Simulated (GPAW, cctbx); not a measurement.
# How the cutoff changes the density of CaPb₃

CaPb₃ in the cubic space group Pm3̄m, with a = 4.980 Å. Three structure factors of the conventional cell, by PBE in GPAW, with cutoffs from 250 eV to 750 eV on a 5 × 5 × 5 mesh. The geometry is the one relaxed with PBE.

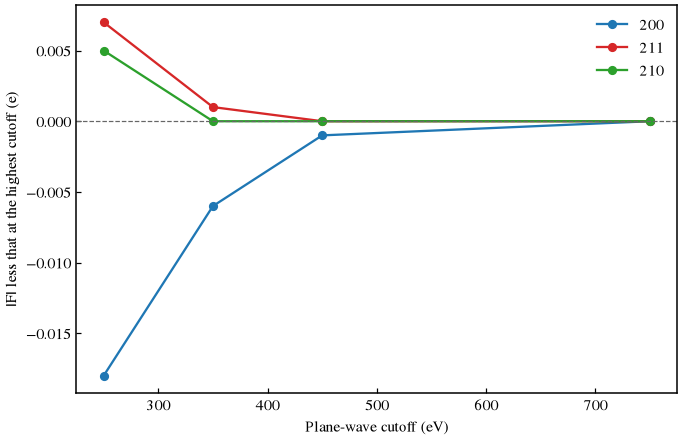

At 250 eV the worst of the three is off by 0.018 e from the last run. From 450 eV on, all three stay within 0.005 e of it. Bonding changes these structure factors by 0.15, 0.12 and 0.11 e.

Values given without a source come from calculations.

Wall times of the underlying runs (CaPb3), on shared hosts:

| program | run | level | atoms | k-mesh | cutoff | hardware | runs | wall time |
| --- | --- | --- | --- | --- | --- | --- | --- | --- |
| GPAW | SCF and density | PBE | 4 | 5×5×5 | 450 eV | 4 MPI ranks of Arm Neoverse N1 | 1 | 14 s |
| cctbx | structure factors | – | – | – | – | 1 thread of Arm Neoverse N1 | 4 | 0.41 to 0.46 s each |
| GPAW | SCF and density | PBE | 4 | 5×5×5 | 250 eV | 4 MPI ranks of Arm Neoverse N1 | 1 | 9.7 s |
| GPAW | SCF and density | PBE | 4 | 5×5×5 | 350 eV | 4 MPI ranks of Arm Neoverse N1 | 1 | 13 s |
| GPAW | SCF and density | PBE | 4 | 5×5×5 | 750 eV | 4 MPI ranks of Arm Neoverse N1 | 1 | 23 s |

Each time is that of one step. Some steps read the files of earlier runs, which need not all be listed here.
